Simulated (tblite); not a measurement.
## Calculation of the molecule and its ions of CH₈AlNS

System: CH₈AlNS.
Method: GFN1-xTB, R-SCC (tblite 0.8.0).

The geometry comes from this level: GFN2-xTB.

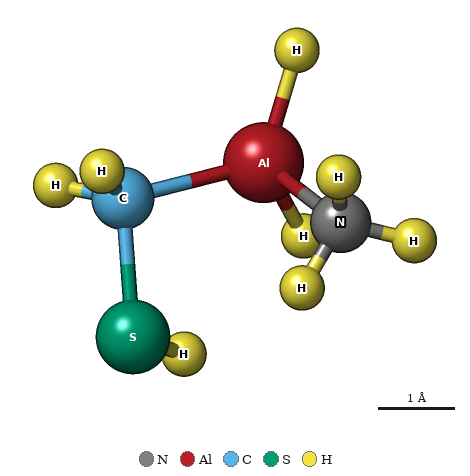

The structure as given in the input (ball-and-stick view, seen at a tilt). Sticks mark near contacts. Bond lengths as drawn: Al–C 2.03 Å, Al–H 1.55 to 1.57 Å, Al–N 2.05 Å, C–H 1.10 Å, C–S 1.85 Å, H–N 1.02 to 1.03 Å and H–S 1.34 Å.

**Input file (run.py)**
```python
# GFN1-xTB vertical ionisation and attachment
import json
import numpy as np
from tblite.interface import Calculator

symbols = ["N", "Al", "C", "S", "H", "H", "H", "H", "H", "H", "H", "H"]
numbers = np.array([7, 13, 6, 16, 1, 1, 1, 1, 1, 1, 1, 1])
positions = np.array([
    [-0.986780, 1.157640, -0.461710],
    [-0.251920, 0.027940, 1.089460],
    [1.423450, -0.596300, 0.121080],
    [0.706470, -1.415550, -1.370330],
    [-0.782940, 0.596840, -1.296550],
    [-1.989040, 1.330440, -0.430380],
    [-0.512810, 2.053860, -0.559690],
    [-1.384400, -1.052060, 1.147120],
    [-0.101960, 1.079290, 2.214100],
    [2.096550, -1.331770, 0.576710],
    [2.078270, 0.178050, -0.296680],
    [-0.294890, -2.028390, -0.733150],
]) / 0.52917721  # angstrom to bohr

def run(charge, uhf):
    calculator = Calculator("GFN1-xTB", numbers, positions, charge=charge, uhf=uhf)
    return calculator.singlepoint()

states = [[0, 0], [1, 1], [-1, 1]]  # charge, unpaired electrons
runs = [run(q, n) for q, n in states]
e = np.array([x.get('energy') for x in runs])
for (q, n), x in zip(states, e):
    print(f"charge {q:+d}, {n} unpaired: E = {x:.8f} Eh, relative {(x - e[0]) * 627.5095:.4f} kcal/mol")
ip, ea = (e[1] - e[0]) * 27.211386, (e[0] - e[2]) * 27.211386
print(f"vertical IP {ip:.4f} eV, vertical EA {ea:.4f} eV (differences of total energies, no empirical shift)")
print(f"chemical potential {-(ip + ea) / 2:.4f} eV, hardness {ip - ea:.4f} eV")
q0, qp, qm = (x.get("charges") for x in runs)
print("condensed Fukui functions   f-      f+")
for i, s in enumerate(symbols):
    print(f"{s:<2}{i + 1:<3} {qp[i] - q0[i]:24.4f} {q0[i] - qm[i]:7.4f}")
out = {k: np.asarray(runs[0].get(k)).tolist() for k in ("energy", "gradient", "charges", "dipole", "orbital-energies", "orbital-occupations")}
out.update(symbols=symbols, positions=(positions * 0.529177210903).tolist(), state_energies=e.tolist(), state_charges=[x.get("charges").tolist() for x in runs])
json.dump(out, open("results.json", "w"))
```

Command:
```bash
python run.py
```

**Output**
```
------------------------------------------------------------
  cycle        total energy    energy error   density error
------------------------------------------------------------
      1     -14.60229679639  -1.4711486E+01   4.5070206E-01
      2     -14.62437229773  -2.2075501E-02   2.4742878E-01
      3     -14.62680716604  -2.4348683E-03   3.7417717E-02
      4     -14.62725022763  -4.4306160E-04   1.2070632E-02
      5     -14.62728869193  -3.8464299E-05   1.7372020E-03
      6     -14.62729185346  -3.1615255E-06   4.1588636E-04
      7     -14.62729203421  -1.8075731E-07   8.0885945E-05
      8     -14.62729203843  -4.2133177E-09   1.3297283E-05
------------------------------------------------------------

 total:                                   0.004 sec
------------------------------------------------------------
  cycle        total energy    energy error   density error
------------------------------------------------------------
      1     -14.09816034129  -1.4207349E+01   4.3689336E-01
      2     -14.13547863056  -3.7318289E-02   2.2479626E-01
      3     -14.13681022401  -1.3315934E-03   5.1476731E-02
      4     -14.13087366789   5.9365561E-03   4.7090704E-02
      5     -14.13850033572  -7.6266678E-03   1.4254333E-02
      6     -14.13899606262  -4.9572689E-04   4.0400237E-03
      7     -14.13902812362  -3.2061000E-05   1.4694138E-03
      8     -14.13903362913  -5.5055127E-06   3.9898190E-04
      9     -14.13903399110  -3.6196854E-07   1.5121799E-04
     10     -14.13903408100  -8.9899627E-08   5.2847872E-05
     11     -14.13903408662  -5.6211285E-09   3.8517110E-06
------------------------------------------------------------

 total:                                   0.005 sec
------------------------------------------------------------
  cycle        total energy    energy error   density error
------------------------------------------------------------
      1     -14.61857990413  -1.4727769E+01   4.4314501E-01
      2     -14.59883725381   1.9742650E-02   2.6979940E-01
      3     -14.57864677424   2.0190480E-02   1.7635590E-01
      4     -14.66076144923  -8.2114675E-02   5.8652126E-02
      5     -14.67279726492  -1.2035816E-02   4.3299223E-02
      6     -14.67565768811  -2.8604232E-03   4.1359724E-02
      7     -14.68937751091  -1.3719823E-02   1.7295177E-02
      8     -14.69247729839  -3.0997875E-03   6.4466868E-03
      9     -14.69268580076  -2.0850238E-04   3.4210172E-03
     10     -14.69263709932   4.8701447E-05   3.7695356E-03
     11     -14.69279379993  -1.5670062E-04   2.3302000E-04
     12     -14.69279344632   3.5361328E-07   2.7970829E-04
     13     -14.69279428266  -8.3634097E-07   2.7373570E-05
     14     -14.69279428750  -4.8438160E-09   1.3089120E-05
------------------------------------------------------------

 total:                                   0.006 sec
charge +0, 0 unpaired: E = -14.62729204 Eh, relative 0.0000 kcal/mol
charge +1, 1 unpaired: E = -14.13903409 Eh, relative 306.3865 kcal/mol
charge -1, 1 unpaired: E = -14.69279429 Eh, relative -41.1033 kcal/mol
vertical IP 13.2862 eV, vertical EA 1.7824 eV (differences of total energies, no empirical shift)
chemical potential -7.5343 eV, hardness 11.5038 eV
condensed Fukui functions   f-      f+
N 1                    -0.0204 -0.0663
Al2                     0.1688  0.1925
C 3                     0.1139  0.0112
S 4                     0.2009  0.1250
H 5                     0.0218  0.0792
H 6                     0.0439  0.1669
H 7                     0.0342  0.1548
H 8                     0.0508  0.0443
H 9                     0.1467  0.0632
H 10                    0.0935  0.0919
H 11                    0.0655  0.0743
H 12                    0.0803  0.0631
```

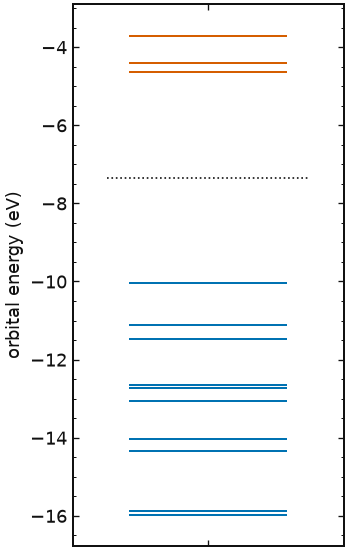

Orbital energies near the frontier; the dotted line parts filled from empty levels, and levels within 0.02 eV of each other stand side by side. Highest filled −10.04 eV, lowest empty −4.64 eV, 5.40 eV apart.

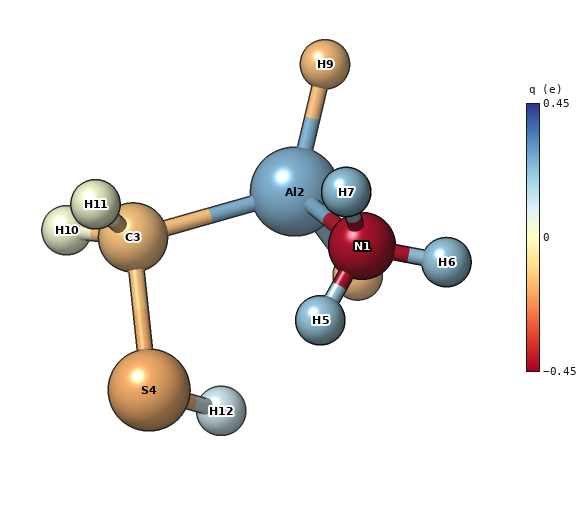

Mulliken charges, as the colour of each atom (ball-and-stick view, seen at a tilt; atoms are numbered from 1 in the order of the input). By element: N −0.43, Al +0.27, C −0.15, S −0.18 and H −0.17 to +0.22 e.

**Summary**

```json
{"quantity": "outcome", "value": "converged"}
{"quantity": "total energy", "value": "−14.627292 hartree"}
{"quantity": "basis functions", "value": "42"}
{"quantity": "largest force", "value": "0.677 eV/Å"}
{"quantity": "HOMO", "value": "−10.04 eV"}
{"quantity": "LUMO", "value": "−4.64 eV"}
{"quantity": "dipole moment", "value": "4.97 D"}
{"quantity": "hardware", "value": "1 thread of Intel Xeon (Granite Rapids), 192 GiB of memory available, shared host"}
{"quantity": "peak memory", "value": "0.11 GiB"}
```

Time and hardware: the tblite run behind this (12 atoms in its input) took 0.12 s of wall time on one thread of Intel Xeon 6975P-C (Granite Rapids). The machine was shared with other jobs, which can slow a run.
